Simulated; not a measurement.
# 2H-TiCl2 bilayer (2H stacking) in a perpendicular field

Aim: how the 2H-TiCl2 bilayer (2H stacking) screens a field along its normal, and what the field does to its bands. A positive field points along +c.

Method: plane-wave DFT, PBE-D3(BJ), built-in PAW, in the first sound run; inputs show where later runs differ.

## (1) The starting structure

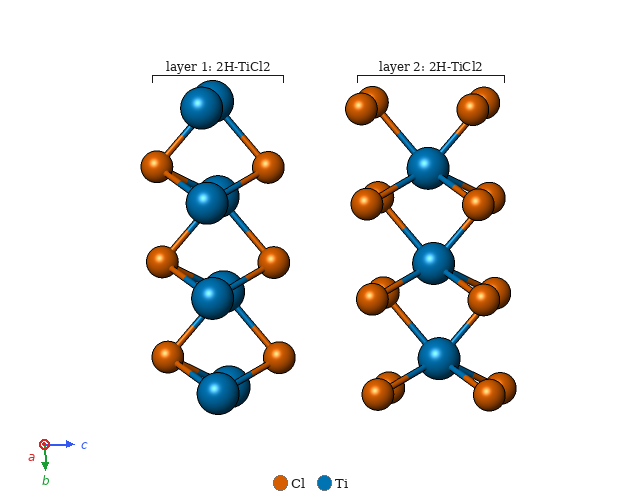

The cell as given, from the side, with the c axis across the page (chlorine orange, titanium blue). 1×3×1 cells are drawn. Bonds to atoms that aren't drawn are left out. Some periodic images of atoms are drawn too.

The cell holds 6 atoms: 4 Cl and 2 Ti. Cell: a = 3.377 Å, b = 3.377 Å, c = 50.437 Å, α = 90.0°, β = 90.0°, γ = 120.0°. Regions: layer 1: 2H-TiCl2, 3 atoms (2 Cl and 1 Ti); layer 2: 2H-TiCl2, 3 atoms (2 Cl and 1 Ti). Vacuum lies along c.

## (2) Relaxing the slab

The starting cell is a guess, so the in-plane lattice and the atoms are relaxed first, with the slab cut off from its images along the normal.

File input.yaml:

```yaml
crystal:
  lattice:
    - [3.37656, 0.0, 0.0]
    - [-1.68828, 2.9241867374, 0.0]
    - [0.0, 0.0, 50.4371249044]
  atoms:
    - { symbol: Cl, position: [0.3333333333, 0.6666666667, 0.4034726412] }
    - { symbol: Ti, position: [0.0, 0.0, 0.4363706549] }
    - { symbol: Cl, position: [0.3333333333, 0.6666666667, 0.4692686686] }
    - { symbol: Cl, position: [0.0, 0.0, 0.5307313314] }
    - { symbol: Ti, position: [0.3333333333, 0.6666666667, 0.5636293451] }
    - { symbol: Cl, position: [0.0, 0.0, 0.5965273588] }
  periodic: [true, true, false]
kpoints:
  mp_grid: { grid: [12, 12, 1] }
hamiltonian:
  xc: pbe
  dispersion: d3bj
scf:
  occupations: { method: fermi_dirac, width: 0.05 }
  convergence: { dr2_threshold: 1.0e-09 }
relax:
  f_tol: 0.004
  max_steps: 90
  cell: {}
output:
  write_potential: true
  write_density: true
  volumetric_format: npy
```

On the command line:

```bash
$ dft run input.yaml --threads 4 --pin off --max-ram 6144MiB --backend cpu --events-out ev --progress --plain --runs-dir out
```

Numbers of over 12 decimals in the logs are rounded to 6 here.

Log:

```text
Warning: relax.cell: scf.convergence.dr2_threshold = 1e-9 eV is looser than the 1.54022252814e-10 eV advised for a relaxation that steers and ends on the stress (1e-10 eV for each atom of the cell: 6, times the square of relax.cell.stress_2d_tol = 0.05 N/m over 19.7 Å (the atoms' height at the walk's start and 5 Å past either face), 2.533e-2 GPa, over a crystal's default 0.05). What an SCF threshold leaves in a stress goes as its square root, and in the free energy as the threshold itself, and one threshold admits the most on a small cell: [figures from the program's tests cut] Set scf.convergence.dr2_threshold to 1.54022252814e-10 eV or tighter. [rest of the remark cut]
Engine: dft, x86_64-unknown-linux-gnu
Pseudopotentials: kind: paw
Pseudopotential: Cl, paw, valence charge 7, recommended cutoff 420 eV (normal), Cl.paw
Pseudopotential: Ti, paw, valence charge 12, recommended cutoff 420 eV (normal), Ti.paw
Functional definition: PBE
  parameter kappa = 0.804
  parameter beta = 0.066725
  exchange = pbe_x(kappa = kappa, mu = beta*pi^2/3)
  correlation = pbe_c(beta = beta)
Crystal: 6 atoms, lattice volume = 498.001 Å³
Basis set: ecut = 420 eV, 9793 PW (Γ), exchange–correlation on 48×48×720 points (8 copies of the dense FFT grid, shifted against one another)
Bands: 32, of which v1, the nominal top of the filled ones, is band 26 counted from 1 (25 counted from 0)
Symmetry: 12 space group operations
Space group: P-3m1 (ITA 164), of the structure as read, at distance tolerance 7.9e-5 Å
k-points: 19 of 144
Non-local potential: Cl, projectors of the file, l = 0: 2, l = 1: 2, l = 2: 2
Non-local potential: Ti, projectors of the file, l = 0: 3, l = 1: 2, l = 2: 3, l = 3: 1
PAW form: soft (Blöchl's): semilocal exchange-correlation on the pseudo side does not see the compensation charge
PAW one-centre angular grid: Cl, 110 points (default); XC on 64 Gauss nodes
PAW one-centre angular grid: Ti, 590 points (default); XC on 64 Gauss nodes
Initial density: superposition of atomic densities (neutral atoms: chi_scale 0, normalization atom), corrected by the library's trained network
Initial wavefunctions: pseudopotential atomic-orbital guess
Functional: x = pbe(κ = 0.804, μ = 0.219515), c = pbe(β = 0.066725)
SCF iter   1: F=—  HF=-9327.695471 eV  |F-HF|=—  |Δ(HF+E_count)|=         —  Δρ=2.07e-3  dr2=2.22e-2  ethr=1.77e-3  ⟨swp⟩=12.2  Hψ=3750  notcnv=0
preconditioner: auto → Resta (q_TF=auto, 1.872 Å⁻¹)  ε∞=2.4  [insulator: Δε(μ)=0.736 eV  Ē_g=8.380 eV  σ=0.050 eV  W_gap=1.00  n_scr=30 (ndim 8)  ℏωp=10.0 eV  f_vac=0.737  D(μ)=0.00/eV (n_scr^D=0)  ε∞_Penn≈2.4  vacuum switching on, ρ_ref=5.1e-3 e/Å³]
SCF iter   2: F=—  HF=-9327.698305 eV  |F-HF|=—  |Δ(HF+E_count)|=   2.83e-3  Δρ=1.17e-3  dr2=4.68e-3  ethr=4.26e-5  ⟨swp⟩=3.3  Hψ=1581  notcnv=0
SCF iter   3: F=—  HF=-9327.700006 eV  |F-HF|=—  |Δ(HF+E_count)|=   1.70e-3  Δρ=6.35e-4  dr2=2.36e-3  ethr=9.00e-6  ⟨swp⟩=3.0  Hψ=1377  notcnv=0
SCF iter   4: F=—  HF=-9327.700349 eV  |F-HF|=—  |Δ(HF+E_count)|=   3.44e-4  Δρ=1.76e-4  dr2=1.03e-4  ethr=4.54e-6  ⟨swp⟩=2.6  Hψ=984  notcnv=0
SCF iter   5: F=—  HF=-9327.700461 eV  |F-HF|=—  |Δ(HF+E_count)|=   1.12e-4  Δρ=3.33e-5  dr2=5.49e-6  ethr=1.99e-7  ⟨swp⟩=3.2  Hψ=1345  notcnv=0
SCF iter   6: F=—  HF=-9327.700422 eV  |F-HF|=—  |Δ(HF+E_count)|=   3.93e-5  Δρ=1.32e-5  dr2=2.44e-6  ethr=1.06e-8  ⟨swp⟩=3.5  Hψ=1386  notcnv=0
SCF iter   7: F=—  HF=-9327.700315 eV  |F-HF|=—  |Δ(HF+E_count)|=   1.07e-4  Δρ=4.83e-6  dr2=2.01e-7  ethr=4.69e-9  ⟨swp⟩=2.7  Hψ=943  notcnv=0
SCF iter   8: F=—  HF=-9327.700315 eV  |F-HF|=—  |Δ(HF+E_count)|=   1.57e-7  Δρ=1.30e-6  dr2=8.76e-9  ethr=3.87e-10  ⟨swp⟩=2.6  Hψ=1043  notcnv=0
SCF iter   9: F=-9327.700315 eV  HF=-9327.700315 eV  |F-HF|=6.37e-10  |Δ(HF+E_count)|=   2.04e-8  Δρ=3.31e-7  dr2=4.89e-10  ethr=1.92e-12  ⟨swp⟩=9.7  Hψ=5359  notcnv=0
SCF 1 converged in 9 iterations: F = -9327.700315 eV  dr2 = 4.89e-10
  greatest PAW one-centre occupation: 0.999 electrons in one spin orbital (limit 2), on the Ti atom at site 4 (counted from 0), in its partial waves of l = 0
relax step   1: F+E_penalty+E_count = -9327.70031508 eV  Δ(F+E_penalty+E_count) = +0.000e0 eV  max|allowed force component| = 9.878e-1 eV/Å  Δτ_max = 0.0000 Å  P = -10.097 N/m  Ω = 498.001 Å³  fix = [c, alpha, beta]  reactions: c +0.000 N/m  (9 SCF iters, accepted)
Crystal: 6 atoms, lattice volume = 466.456 Å³
Basis set: ecut = 420 eV, 9277 PW (Γ), exchange–correlation on 48×48×720 points (8 copies of the dense FFT grid, shifted against one another)
Initial density: handed on by an earlier stage of this run
Initial wavefunctions: those handed on with the density
iter 1 solved again at ethr=1.00e-3 eV; its pass at ethr=3.10e-3 eV (dr2=5.22e-1 eV) is discarded
SCF iter   1: F=—  HF=-9328.220443 eV  |F-HF|=—  |Δ(HF+E_count)|=         —  Δρ=5.97e-3  dr2=5.29e-1  ethr=1.00e-3  ⟨swp⟩=1.7  Hψ=4684  notcnv=0
preconditioner: auto → Resta (q_TF=auto, 1.893 Å⁻¹)  ε∞=2.4  [insulator: Δε(μ)=0.986 eV  Ē_g=8.820 eV  σ=0.050 eV  W_gap=1.00  n_scr=30 (ndim 8)  ℏωp=10.3 eV  f_vac=0.742  D(μ)=0.00/eV (n_scr^D=0)  ε∞_Penn≈2.4  vacuum switching on, ρ_ref=5.6e-3 e/Å³]
SCF iter   2: F=—  HF=-9328.157972 eV  |F-HF|=—  |Δ(HF+E_count)|=   6.25e-2  Δρ=4.98e-3  dr2=1.65e-1  ethr=1.00e-3  ⟨swp⟩=3.4  Hψ=1132  notcnv=0
SCF iter   3: F=—  HF=-9328.124594 eV  |F-HF|=—  |Δ(HF+E_count)|=   3.34e-2  Δρ=1.30e-3  dr2=7.41e-3  ethr=3.17e-4  ⟨swp⟩=4.2  Hψ=1380  notcnv=0  defer=1
SCF iter   4: F=—  HF=-9328.123935 eV  |F-HF|=—  |Δ(HF+E_count)|=   6.59e-4  Δρ=4.06e-4  dr2=6.28e-4  ethr=1.43e-5  ⟨swp⟩=3.1  Hψ=1324  notcnv=0  defer=1
SCF iter   5: F=—  HF=-9328.123991 eV  |F-HF|=—  |Δ(HF+E_count)|=   5.60e-5  Δρ=9.09e-5  dr2=4.95e-5  ethr=1.21e-6  ⟨swp⟩=3.5  Hψ=1158  notcnv=0  defer=1
SCF iter   6: F=—  HF=-9328.124018 eV  |F-HF|=—  |Δ(HF+E_count)|=   2.72e-5  Δρ=2.89e-5  dr2=1.51e-5  ethr=9.52e-8  ⟨swp⟩=3.4  Hψ=1273  notcnv=0  defer=1
SCF iter   7: F=—  HF=-9328.124016 eV  |F-HF|=—  |Δ(HF+E_count)|=   2.07e-6  Δρ=1.60e-5  dr2=1.42e-6  ethr=2.90e-8  ⟨swp⟩=2.7  Hψ=1048  notcnv=0  defer=1
SCF iter   8: F=—  HF=-9328.123898 eV  |F-HF|=—  |Δ(HF+E_count)|=   1.18e-4  Δρ=2.75e-6  dr2=2.36e-8  ethr=2.73e-9  ⟨swp⟩=3.1  Hψ=1193  notcnv=0  defer=1
SCF iter   9: F=—  HF=-9328.123898 eV  |F-HF|=—  |Δ(HF+E_count)|=   4.19e-8  Δρ=5.64e-7  dr2=1.10e-9  ethr=4.55e-11  ⟨swp⟩=3.3  Hψ=1310  notcnv=0  defer=1
SCF iter  10: F=-9328.123898 eV  HF=-9328.123898 eV  |F-HF|=1.60e-10  |Δ(HF+E_count)|=   2.40e-9  Δρ=7.62e-8  dr2=3.11e-11  ethr=1.92e-12  ⟨swp⟩=10.9  Hψ=4603  notcnv=0
SCF 2 converged in 10 iterations: F = -9328.123898 eV  dr2 = 3.11e-11
[...]
SCF iter   3: F=—  HF=-9328.116278 eV  |F-HF|=—  |Δ(HF+E_count)|=   8.18e-3  Δρ=2.26e-3  dr2=1.27e-2  ethr=7.38e-5  ⟨swp⟩=2.5  Hψ=1252  notcnv=0
SCF iter   4: F=—  HF=-9328.118992 eV  |F-HF|=—  |Δ(HF+E_count)|=   2.71e-3  Δρ=3.55e-4  dr2=2.93e-4  ethr=2.44e-5  ⟨swp⟩=3.3  Hψ=1186  notcnv=0  defer=2
SCF iter   5: F=—  HF=-9328.119138 eV  |F-HF|=—  |Δ(HF+E_count)|=   1.45e-4  Δρ=9.05e-5  dr2=3.66e-5  ethr=5.64e-7  ⟨swp⟩=3.1  Hψ=1294  notcnv=0  defer=2
SCF iter   6: F=—  HF=-9328.119198 eV  |F-HF|=—  |Δ(HF+E_count)|=   6.07e-5  Δρ=6.59e-5  dr2=3.56e-5  ethr=7.04e-8  ⟨swp⟩=3.4  Hψ=1377  notcnv=0  defer=2
SCF iter   7: F=—  HF=-9328.119193 eV  |F-HF|=—  |Δ(HF+E_count)|=   5.42e-6  Δρ=1.37e-5  dr2=1.09e-6  ethr=6.84e-8  ⟨swp⟩=2.5  Hψ=953  notcnv=0  defer=2
SCF iter   8: F=—  HF=-9328.119084 eV  |F-HF|=—  |Δ(HF+E_count)|=   1.09e-4  Δρ=4.78e-6  dr2=1.08e-7  ethr=2.10e-9  ⟨swp⟩=3.0  Hψ=1294  notcnv=0  defer=2
SCF iter   9: F=—  HF=-9328.119084 eV  |F-HF|=—  |Δ(HF+E_count)|=   6.16e-8  Δρ=1.26e-6  dr2=1.09e-8  ethr=2.08e-10  ⟨swp⟩=3.4  Hψ=1410  notcnv=0  defer=2
SCF iter  10: F=-9328.119084 eV  HF=-9328.119084 eV  |F-HF|=7.64e-11  |Δ(HF+E_count)|=   2.48e-9  Δρ=2.98e-7  dr2=4.98e-10  ethr=1.92e-12  ⟨swp⟩=9.8  Hψ=5221  notcnv=0
SCF 3 converged in 10 iterations: F = -9328.119084 eV  dr2 = 4.98e-10
relax step   3: F+E_penalty+E_count = -9328.11908414 eV  Δ(F+E_penalty+E_count) = +4.814e-3 eV  max|allowed force component| = 2.021e-1 eV/Å  Δτ_max = 0.1924 Å  P = +1.376 N/m  Ω = 451.195 Å³  energy of the carried Pulay correction = +4.631e-4 eV  fix = [c, alpha, beta]  (10 SCF iters, rejected (line search))
[...]
relax step   4: F+E_penalty+E_count = -9328.13726388 eV  Δ(F+E_penalty+E_count) = -1.337e-2 eV  max|allowed force component| = 2.289e-2 eV/Å  Δτ_max = 0.0264 Å  P = +0.447 N/m  Ω = 455.265 Å³  energy of the carried Pulay correction = +4.210e-4 eV  fix = [c, alpha, beta]  reactions: c +0.000 N/m  (10 SCF iters, accepted)
[...]
relax step   5: F+E_penalty+E_count = -9328.14019355 eV  Δ(F+E_penalty+E_count) = -2.930e-3 eV  max|allowed force component| = 8.802e-3 eV/Å  Δτ_max = 0.0533 Å  P = -0.045 N/m  Ω = 457.617 Å³  energy of the carried Pulay correction = +3.968e-4 eV  fix = [c, alpha, beta]  reactions: c -0.000 N/m  (10 SCF iters, accepted)
[...]
relax step   6: F+E_penalty+E_count = -9328.14034438 eV  Δ(F+E_penalty+E_count) = -1.508e-4 eV  max|allowed force component| = 2.588e-3 eV/Å  Δτ_max = 0.0178 Å  P = +0.006 N/m  Ω = 457.413 Å³  energy of the carried Pulay correction = +3.989e-4 eV  fix = [c, alpha, beta]  reactions: c +0.000 N/m  (9 SCF iters, accepted)
[...]
relax step   7: F+E_penalty+E_count = -9328.14035368 eV  Δ(F+E_penalty+E_count) = -9.307e-6 eV  max|allowed force component| = 1.519e-4 eV/Å  Δτ_max = 0.0037 Å  P = -0.000 N/m  Ω = 457.435 Å³  energy of the carried Pulay correction = +3.987e-4 eV  fix = [c, alpha, beta]  reactions: c -0.000 N/m  (7 SCF iters, accepted)
Initial wavefunctions: pseudopotential atomic-orbital guess (no wavefunctions were taken with the density)
iter 1 solved again at ethr=1.70e-7 eV; its pass at ethr=3.10e-3 eV (dr2=8.84e-5 eV) is discarded
SCF iter   1: F=—  HF=-9328.139842 eV  |F-HF|=—  |Δ(HF+E_count)|=         —  Δρ=3.25e-5  dr2=6.01e-7  ethr=1.70e-7  ⟨swp⟩=6.7  Hψ=6864  notcnv=0
SCF iter   2: F=—  HF=-9328.139739 eV  |F-HF|=—  |Δ(HF+E_count)|=   1.03e-4  Δρ=1.63e-5  dr2=2.03e-7  ethr=1.16e-9  ⟨swp⟩=3.4  Hψ=1476  notcnv=0
SCF iter   3: F=—  HF=-9328.139739 eV  |F-HF|=—  |Δ(HF+E_count)|=   2.71e-7  Δρ=6.02e-6  dr2=2.05e-7  ethr=3.90e-10  ⟨swp⟩=3.6  Hψ=1247  notcnv=0
SCF iter   4: F=—  HF=-9328.139739 eV  |F-HF|=—  |Δ(HF+E_count)|=   2.99e-8  Δρ=1.57e-6  dr2=4.79e-9  ethr=3.90e-10  ⟨swp⟩=3.2  Hψ=1226  notcnv=0
SCF iter   5: F=-9328.139739 eV  HF=-9328.139739 eV  |F-HF|=4.31e-10  |Δ(HF+E_count)|=   2.13e-9  Δρ=4.79e-7  dr2=2.98e-10  ethr=1.92e-12  ⟨swp⟩=12.9  Hψ=5289  notcnv=0
SCF 8 converged in 5 iterations: F = -9328.139739 eV  dr2 = 2.98e-10
relax step   8: F+E_penalty+E_count = -9328.13973930 eV  Δ(F+E_penalty+E_count) = +6.144e-4 eV  max|allowed force component| = 3.550e-4 eV/Å  Δτ_max = 0.0000 Å  P = +0.010 N/m  Ω = 457.435 Å³  fix = [c, alpha, beta]  reactions: c +0.000 N/m  stress off target by 9.52e-3 N/m on what of the cell is left free  SCF on the basis re-selected at this cell (its energy is not comparable with the rows above)  (5 SCF iters)
basis re-selected at this cell: Δ(F+E_penalty+E_count) = +6.144e-4 eV, ΔP = +0.010 N/m vs the last step (what re-selecting the basis moved, of the pressure what is left beyond the Pulay correction that the steps carried, after the strain that the cell walked since its last selection, with what the two solves' SCF thresholds leave and, on support functions, any second-order correction that the steps lacked; it is no m [...]
SCF converged after 5 iterations
Free energy (F): -9328.139739 eV
Harris-Foulkes:  -9328.139739 eV  (|F-HF|=4.31e-10)
Internal energy: -9328.139715 eV  (E = F + TS)
E sigma→0 (E₀):  -9328.139727 eV
Entropy (-TS):   -0.000024 eV (-0.004 meV/atom)
Fermi energy:    -3.809435 eV
--- Per-component energies (eV) ---
  E_band       = -1124.157174
  E_kinetic    = 1195.659141
  E_local      = -238991.302616  (includes V_loc(G=0)·N_el)
  E_nonlocal   = 131.587587
  E_hartree    = 118802.648168
  E_xc         = -625.995469
  E_vxc        = -735.755788  (∫ρ·V_xc dr)
  E_paw        = -4732.851910  (= ΣΔE_a)
  E_vpaw       = -329.641838  (= ΣTr[D̂ρ^β])
  E_aug_tail   = 0.000590  (compensation charges beyond the density's cutoff)
  E_ewald      = 114893.832880
  E_disp       = -1.718086  (pairwise vdW)
  E_smearing   = -0.000024  (= −TS)
  E_closure    = -0.000000  (closes the sum)
  Σ components = -9328.139739   (vs F -9328.139739, Δ=0.00e0)
--- Forces (eV/Å), atoms counted from 1 ---
  atom   1  Cl     0.00000000    -0.00000000    -0.00013274
  atom   2  Ti     0.00000000     0.00000000    -0.00009030
  atom   3  Cl     0.00000000    -0.00000000     0.00035497
  atom   4  Cl    -0.00000000     0.00000000    -0.00035497
  atom   5  Ti     0.00000000    -0.00000000     0.00009030
  atom   6  Cl     0.00000000     0.00000000     0.00013274
  max |Σ_I F_I| component: 2.31e-18 eV/Å
--- 2D stress c σ (N/m, compression-positive) ---
        0.009517       0.000000      -0.000000
        0.000000       0.009517       0.000000
       -0.000000       0.000000       0.000000
  P = ½ c Tr σ = 0.0095 N/m
--- Band table (eV; the first three rows and the last of 19) ---
  k-point 0: bands = [... 22 lower, -7.8766, -7.8766, -4.5337, -4.3476, -3.1869, -3.1869, -3.1572, -3.1572, ... 2 higher]
  k-point 1: bands = [... 22 lower, -8.0052, -7.9720, -4.5379, -4.4059, -3.2273, -3.1916, -3.1649, -3.1332, ... 2 higher]
  k-point 2: bands = [... 22 lower, -8.2408, -8.2135, -4.6160, -4.5924, -3.2893, -3.1473, -3.0783, -3.0451, ... 2 higher]
  k-point 18: bands = [... 22 lower, -8.8426, -8.8426, -4.2262, -4.1941, -2.9132, -2.9132, -2.5063, -2.2846, ... 2 higher]
  the weakly bound empty levels are not read free of the cell's end (no_gap_told)
--- Relaxed structure (7 steps of the walk, 6 accepted, 1 SCFs on fresh bases) ---
  F+E_penalty+E_count = -9328.13973930 eV   max|allowed force component| = 3.550e-4 eV/Å   (the final SCF, on the basis selected at the relaxed cell)
  cell:  # Å, volume = 457.4351 Å³
    - [3.236117, 0.0, 0]
    - [-1.618059, 2.802560, 0]
    - [0, 0, 50.4371249044]
  atoms:
    - { symbol: Cl, position: [0.333333, 0.666667, 0.406670] }
    - { symbol: Ti, position: [9.251858539620023e-18, -5.088522196306341e-17, 0.438122] }
    - { symbol: Cl, position: [0.333333, 0.666667, 0.469472] }
    - { symbol: Cl, position: [9.251858539620045e-18, -5.088522196306337e-17, 0.530528] }
    - { symbol: Ti, position: [0.333333, 0.666667, 0.561878] }
    - { symbol: Cl, position: [9.251858539620042e-18, -5.0885221963063375e-17, 0.593330] }
```

It took 35 s on 4 threads of Intel Xeon Platinum 8488C (Sapphire Rapids), shared host; peak memory 1.1 GiB.

Step by step:

```
step  energy less that of the first step (eV)  largest force component (eV/Å)  volume (Å³)
   1                                   0.0000                          0.9878       498.00
   2                                  -0.4236                          0.1282       466.46
   3                                  -0.4188                          0.2021       451.20
   4                                  -0.4369                          0.0229       455.27
   5                                  -0.4399                          0.0088       457.62
   6                                  -0.4400                          0.0026       457.41
   7                                  -0.4400                          0.0002       457.44
  8*                                  -0.4394                          0.0004       457.44
```

Relaxation steps marked * repeat the geometry before them on a plane-wave basis chosen anew for their cell, so energy and pressure can jump there. Relaxation step 3 was tried and not accepted.

The run keeps the 12 symmetry operations that it works with, so distortions that break them were not tested.

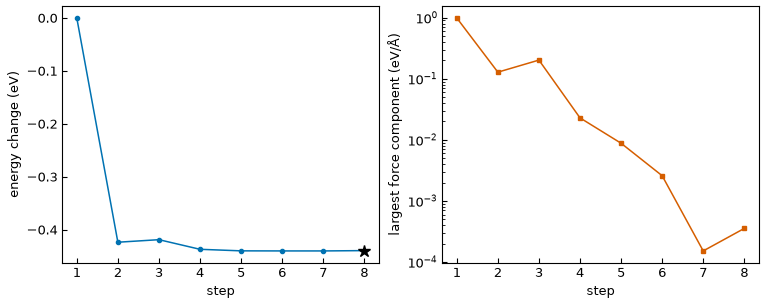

Energy and largest force along the relaxation. Stars mark steps on a basis chosen anew.

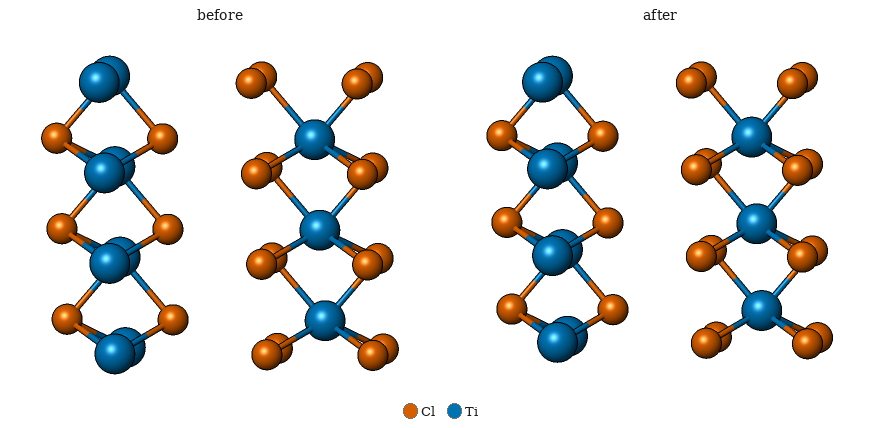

Before and after, at one scale. Bonds to atoms that aren't drawn are left out.

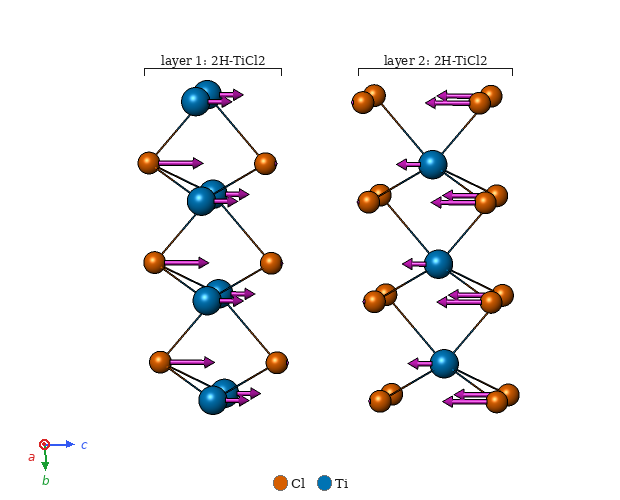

Displacements in the relaxation, exaggerated, measured against the changing cell; the longest in the cell stands for 0.16 Å. Bonds to atoms that aren't drawn are left out. 1×3×1 cells are drawn. Some periodic images of atoms are drawn too.

```
cell as run  before  after  change
      a (Å)   3.377  3.236  -4.2 %
      b (Å)   3.377  3.236  -4.2 %
```

The atoms that moved most (Å, along periodic axes as changes of fractional coordinates times the final cell, across vacuum about the mean position):

```
atom     dx     dy      dz  length
 Cl1  0.000  0.000   0.161   0.161
 Cl6  0.000  0.000  -0.161   0.161
 Ti5  0.000  0.000  -0.088   0.088
 Ti2  0.000  0.000   0.088   0.088
 Cl3  0.000  0.000   0.010   0.010
 Cl4  0.000  0.000  -0.010   0.010
```

Final coordinates:

```xyz
6
Lattice="3.2361 0.0000 0.0000 -1.6181 2.8026 0.0000 0.0000 0.0000 50.4371" Properties=species:S:1:pos:R:3
Cl    0.0000    1.8684   20.5113
Ti    0.0000    0.0000   22.0976
Cl    0.0000    1.8684   23.6788
Cl    0.0000    0.0000   26.7583
Ti    0.0000    1.8684   28.3395
Cl    0.0000    0.0000   29.9259
```

The lattice constant a goes from 3.377 to 3.236 Å.

(Continued in part 2 of 3.)

[Logs are printed without paths, hosts, clocks, repeated set-up lines and the standing remarks that a program may print on its own settings, such as how far it seeks lower states.]

[Hosts, paths, dates, database ids (printed as entryN), source tags and the programs' standing remarks are cut or masked in the printed files.]

[Maps of the electrostatic potential energy from the program leave out the sawtooth potential of an applied field or a dipole correction, so their vacuum need not be flat; planar profiles and work functions include it.]
